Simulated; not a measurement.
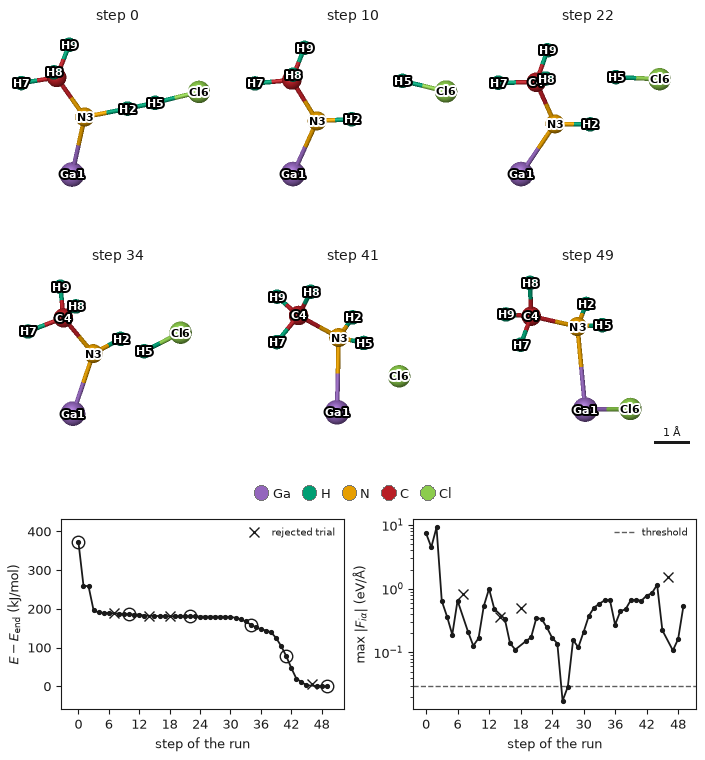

Frames of a relaxation of CH5ClGaN, marked on the history of the run. Style: ball-and-stick. Shown from a free direction.

The run was meant to prepare an end point of a later path (reaction) calculation, from a guessed geometry; whether the relaxed structure still is that end point isn't judged here.

All numbers below come from an electronic-structure code, RKS B3LYP-D4/def2-SVPD. Settings: no spin polarisation; force threshold 0.03 eV/Å; at most 50 steps.

Question: Describe the path.

Answer: The relaxation stopped without meeting its thresholds, so the last structure isn't shown to be converged. It used up its limit of 50 steps. Over 45 accepted moves (49 points after the start) the energy falls by 373.2 kJ/mol. Largest force component: 7.5 eV/Å at the start, 0.53 eV/Å at the end. The line search rejected the trial steps at points 7, 14, 18, 46 of the run, counted from 0. The forces were under the threshold at step 26 (counted from 0), but the run went on from there. The largest move after the best rigid fit is that of Cl6, 2.50 Å. Largest moves by element: Cl 2.50 Å, H 1.81 Å, Ga 1.32 Å, N 1.10 Å, C 0.19 Å. Some distances before and after: Ga1–Cl6 4.850 → 2.358 Å, H5–Cl6 1.389 → 2.671 Å, N3–H5 2.197 → 1.020 Å, H2–H5 0.865 → 1.653 Å. New bonds form, among them: Ga1–Cl6 (4.85 → 2.36 Å), N3–H5 (2.20 → 1.02 Å). Bonds break, among them: H5–Cl6 (1.39 → 2.67 Å). Among the angles between lasting bonds that change: H2–N3–C4 107.0° → 111.2°, N3–C4–H9 112.9° → 109.1°. Cost: 4.1 min on 4 threads of Arm Neoverse N1, with other jobs on the host, peak memory 0.43 GiB. From step 0 to 10: H5 moves most (0.91 Å), energy −187.2 kJ/mol. From step 10 to 22: H and Cl atoms move most (0.66 Å), energy −5.38 kJ/mol. From step 22 to 34: H5 moves most (1.07 Å), energy −20.9 kJ/mol. From step 34 to 41: Cl6 moves most (1.30 Å), energy −81.2 kJ/mol. From step 41 to 49: Cl6 moves most (0.96 Å), energy −78.4 kJ/mol.
